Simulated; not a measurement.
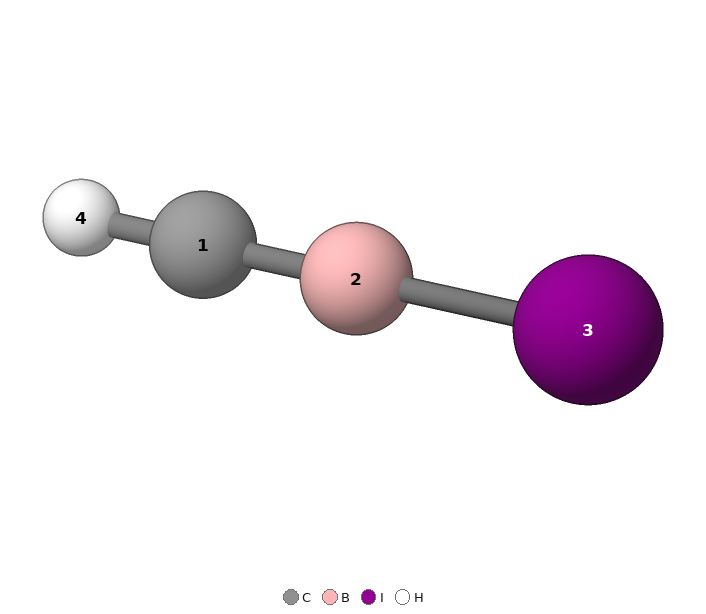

Atoms carry their numbers in the input. The species is neutral and a spin doublet. Computed geometry: PBE0-D4/def2-TZVP optimisation. No frequency run is at hand to confirm it as a minimum.

Give the bond lengths.

```json
{"bond": "C1–B2", "length (Å)": "1.348", "order": "double"}
{"bond": "C1–H4", "length (Å)": "1.069", "order": "single"}
{"bond": "B2–I3", "length (Å)": "2.036", "order": "single"}
```

Timing: the PBE0-D4/def2-TZVP relaxation behind this (4 atoms in its input) needed 2 min of wall time on 2 threads of Intel Xeon 6975P-C. The host was shared with other jobs. The program was a development build.
